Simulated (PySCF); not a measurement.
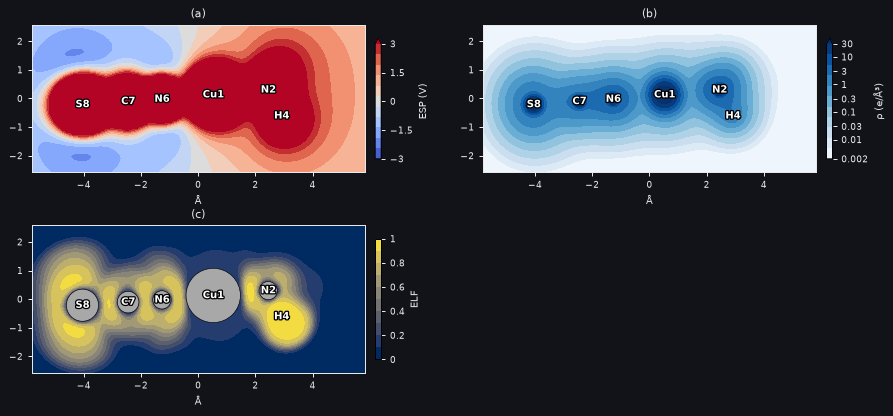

*CH3CuN2S (Cu(NH3)(NCS)). (a) molecular electrostatic potential; (b) total electron density; (c) ELF on the plane of atoms Cu1, N2 and H4. Grey discs cover the atomic cores in the ELF map.*

Geometry: PBE0-D3(BJ)/def2-SVP.

The calculation used PySCF, PBE0/def2-SVPD, SCF density, gas phase.

```tsv
atom	x (Å)	y (Å)	z (Å)
Cu	-0.0079	0.0125	0.0510
N	0.0094	-0.0405	1.9816
H	0.8126	-0.5539	2.3496
H	-0.8242	-0.4928	2.3609
H	0.0477	0.8937	2.3940
N	-0.0170	0.0551	-1.7495
C	0.0298	0.0326	-2.9348
S	0.0878	0.0076	-4.5365
```

> Read the bonding off the picture.

- Atoms in the plane: Cu, N, H, C and S.
- C–N (1.19 Å): ρ is about 3.2 e/Å³ halfway; the ELF peaks at about 0.85 between the atoms (a short, multiple covalent bond).
- C–S (1.60 Å): ρ is about 1.6 e/Å³ halfway; the ELF peaks at about 0.90 between the atoms; a covalent bond.
- Cu–N (1.80 Å): ρ is about 0.86 e/Å³ halfway; the ELF peaks at about 0.90 in the valence shell of N, 0.6 Å from its nucleus, and is about 0.20 at the midpoint.
- N–H (1.02 Å): ρ at the midpoint is about 2.8 e/Å³; the ELF climbs to about 1 towards the hydrogen, as it does in any bond to H; a covalent bond by its length.
- Cu–N (1.93 Å): ρ at the midpoint is about 0.66 e/Å³; the ELF peaks at about 0.90 in the valence shell of N, 0.7 Å from its nucleus, and is about 0.20 at the midpoint.
- The ELF also peaks beside S8, away from the bonds: lone-pair regions.
- Outside the dense part of the molecule the potential is most negative (−2.0 V) near S8.

Run time: the TDDFT PBE0/def2-SVPD run behind this (8 atoms in its input) needed 35 s of wall time on one thread of Arm Neoverse N1, with a peak memory of 0.62 GiB. The host was shared with other jobs, which can slow a run.
